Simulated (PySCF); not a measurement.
# C₄H₉FSi (SMILES F[SiH]1CCCC1): what the fields show

The calculation's input:

```
{"job": {"kind": "nmr", "xc": "PBE0", "basis": "pcSseg-1"}, "charge": 0, "multiplicity": 1}
F      1.076716     2.523692    -0.265396
Si     0.715319     1.217518     0.624916
C      1.346679    -0.364246    -0.215957
C      0.124364    -1.289560    -0.250167
C     -1.109612    -0.435203    -0.537166
C     -1.116316     0.746243     0.442668
H      1.210889     1.549895     1.949979
H      2.184441    -0.847911     0.281906
H      1.668686    -0.143541    -1.235227
H      0.007241    -1.769875     0.723873
H      0.239662    -2.074834    -0.999600
H     -1.044927    -0.055268    -1.559011
H     -2.023916    -1.025871    -0.455667
H     -1.750123     1.551635     0.075767
H     -1.533516     0.425316     1.397170
```

Launched as:

```sh
OMP_NUM_THREADS=1 python probes_run.py task.json out
```

Geometry: GFN2-xTB.

These are results of PBE0/pcSseg-1, SCF density, gas phase, non-relativistic (PySCF), not measurements.

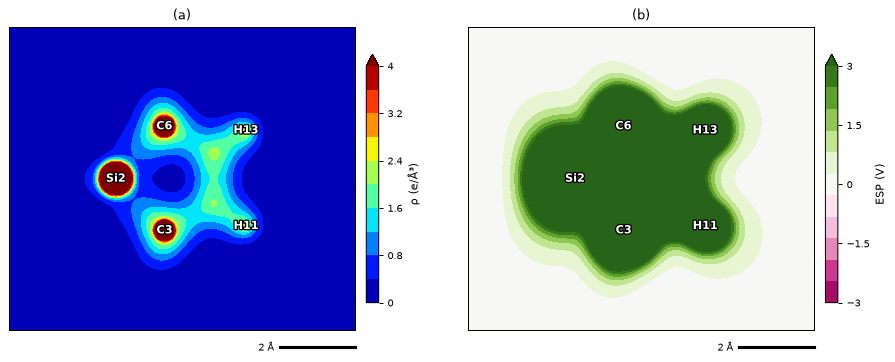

Figure 1. (a) total electron density; (b) molecular electrostatic potential on the plane of atoms C3, Si2 and C6.

**Read the bonding off the picture.**

Atoms in the plane: Si, C and H.
C–Si (1.90 Å): the density is about 0.94 e/Å³ at the midpoint.
The potential has no marked negative region in this plane.

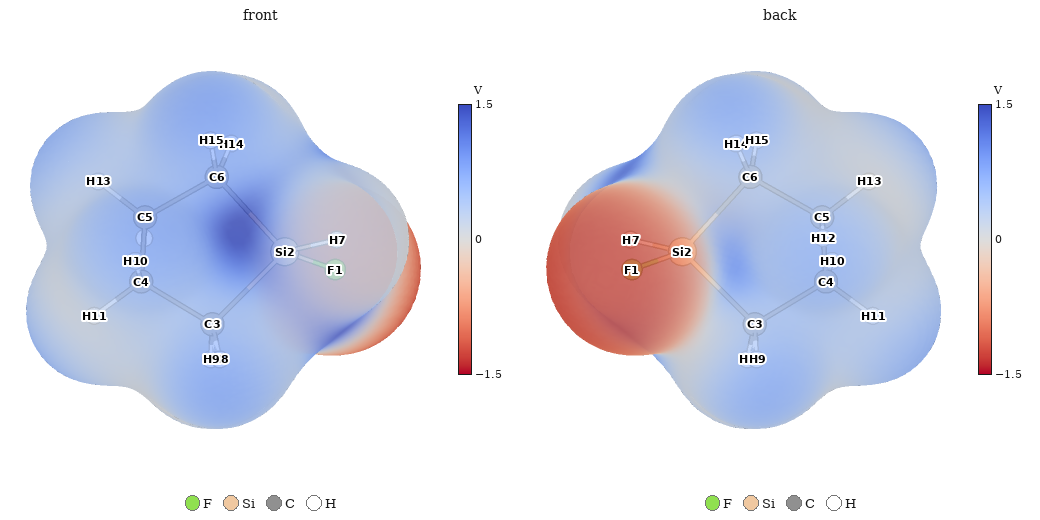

Figure 2. The molecular electrostatic potential painted on the density surface at 0.002 e/bohr³, seen from the front and from behind; red is negative and blue positive.

**Which sites attract a positive test charge, and which a negative one?**

A positive charge is drawn to the negative regions and a negative charge to the positive ones. The most negative region (about −1.2 V) lies over F1, the most positive (about +1.4 V) over Si2.

**What dipole moment does the calculation give?**

Its dipole moment is 1.89 D.

Cost: the PBE0/pcSseg-1 NMR shielding run behind this (15 atoms in its input) took 37 s (wall time) on one thread of Arm Neoverse N1, with a peak memory of 0.73 GiB. The host was shared with other jobs.
